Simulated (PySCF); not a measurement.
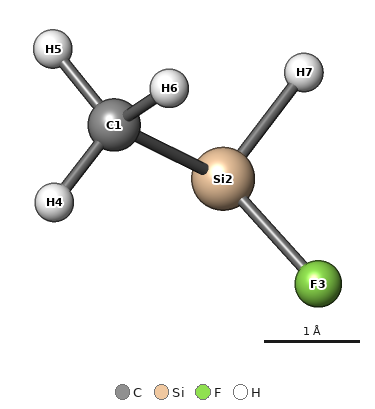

Figure 1. The structure as given in the input (ball-and-stick view, seen at a tilt; atoms are numbered from 1 in the order of the input).

CH$_{4}$FSi: single-point calculation

CH$_{4}$FSi, multiplicity 4, computed with HF/cc-pVTZ, UHF (PySCF 2.14.0).

The geometry is that of the parent species in another charge or spin state. The geometry comes from this level: PBE0-D4/def2-TZVP.

Input file (job.py):
```python
from pyscf import gto, scf

mol = gto.M(
    atom='''
C     -1.234936     0.736048    -0.563138
Si     1.733635    -1.122686    -0.196720
F      1.210748    -3.425696     1.718895
H     -2.730465    -0.392685    -1.425042
H     -0.888549     2.382756    -1.760658
H     -1.891049     1.395185     1.284258
H      3.800806     0.427078     0.942406
''',
    unit='bohr',
    max_memory=1860,
    basis='cc-pvtz',
    verbose=3,
    spin=3,
)

myscf = scf.UHF(mol)
myscf.conv_tol = 1e-05
myscf.kernel()

energy = myscf.e_tot
print('E = %.10f Eh' % energy)
```

Machine: 1 thread of Arm Neoverse V1, 24 GiB of memory available, shared host.

Launched with:
```bash
OMP_NUM_THREADS=1 python job.py
```

What the program printed:
```
WARN: HOMO 0.0831947797078882 >= LUMO -0.35059656984539

WARN: HOMO -0.131042161640847 >= LUMO -0.213490933062186

WARN: HOMO -0.126534871360361 >= LUMO -0.158994742085978

WARN: HOMO -0.125203775089492 >= LUMO -0.127347496591327

WARN: HOMO -0.12925867250579 >= LUMO -0.128614389210725

converged SCF energy = -428.367284976937  <S^2> = 3.7756458  2S+1 = 4.0128024
E = -428.3672849769 Eh
```

Summary:

```csv
quantity,value
outcome,converged
total energy,−428.367285 hartree
basis functions,150
⟨S²⟩,3.776
dipole moment,4.21 D
wall time,12 s
peak memory,0.59 GiB
```
